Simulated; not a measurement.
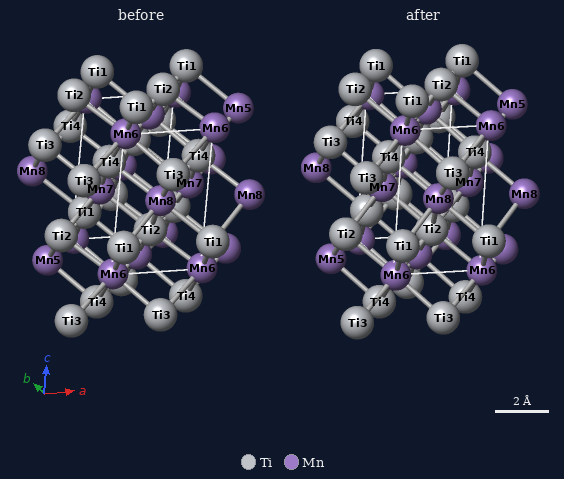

The structure of crystalline TiMn (a generated structure, set up in P1) (coarse preliminary run) before (left) and after (right) a relaxation, at one scale.

A ball-and-stick model of the cell of the calculation, seen slightly off an axis.

Level of theory: DFT PBE, scalar-relativistic, plane waves, PAW.

The input:
```yaml
crystal:
  lattice:
    - [-2.4953303162, -0.0398030919, -2.4465865379]
    - [-2.5585833179, -4.9413722483, 2.4302333558]
    - [-2.5599171059, 5.0223122201, 2.5907795114]
  atoms:
    - { symbol: Ti, position: [-0.0030613874, 0.7563314636, 0.2569378537], spin: -0.57 }
    - { symbol: Ti, position: [0.5138906031, 0.24455664, 0.2397384605], spin: -0.57 }
    - { symbol: Ti, position: [0.4814478339, 0.7562358627, 0.7560916984], spin: -0.57 }
    - { symbol: Ti, position: [-0.0156595766, 0.2528049965, 0.7450883887], spin: -0.57 }
    - { symbol: Mn, position: [0.5077569859, 0.5043639437, -0.0021494699], spin: 2.2 }
    - { symbol: Mn, position: [1.0225963018, 1.0082995685, 0.0040731641], spin: 2.2 }
    - { symbol: Mn, position: [0.0118022899, 0.4779573657, 0.4906458349], spin: 2.2 }
    - { symbol: Mn, position: [0.4812269494, -0.0005498407, 0.5095740696], spin: 2.2 }
basis:
  ecutwfc: 420
kpoints:
  mp_grid: { grid: [6, 4, 4] }
hamiltonian:
  xc: pbe
scf:
  occupations: { method: gaussian, width: 0.2 }
  lower_state_search: "off"
output:
  forces: true
  stress: true
  eigenvalues: true
  populations: true
magnetization:
  spin_polarized: true
relax:
  adjacent_minimum: "off"
  f_tol: 0.025
  max_steps: 60
  cell: { stress_tol: 0.25 }
```

Command:
```bash
dft run input.yaml --threads 1 --pin off --max-ram 2560MiB --backend cpu --events-out ev --progress --plain --runs-dir out
```

What changed between the two?

The run was cut off at its time limit before the relaxation converged, so the last structure is only a point on the way. Ti3 moves most relative to the cell: 0.095 Å along [3 −1 −1]. By element the largest moves are Ti 0.095 Å, Mn 0.071 Å. Cell: a 3.495 → 3.391 Å (−3.0 %), b 6.072 → 5.978 Å (−1.6 %), c 6.204 → 6.350 Å (+2.4 %), α 108.5° → 107.4°, β 90.4° → 92.5°, γ 88.3° → 86.5°. Volume −1.8 %. Some distances before and after: Ti3–Mn7 2.663 → 2.583 Å, Ti3–Mn6 2.631 → 2.565 Å, Ti4–Mn5 2.597 → 2.548 Å, Ti2–Mn8 2.574 → 2.534 Å. Bond angles that change, for instance: Mn5–Ti3–Mn6 90.7° → 83.2°, Mn5–Ti3–Mn7 88.4° → 95.6°, Ti3–Mn5–Ti4 90.1° → 83.0°. The space group stays P1 (No. 1). Over 1 geometry step the energy falls by 60.1 meV per atom. Largest force component: 0.82 eV/Å at the start, 0.66 eV/Å at the end. Pressure: −0.79 GPa at the start and −0.45 GPa at the end. The run took 9.4 min on 1 thread of Arm Neoverse V2 (shared host), peak memory 0.83 GiB.
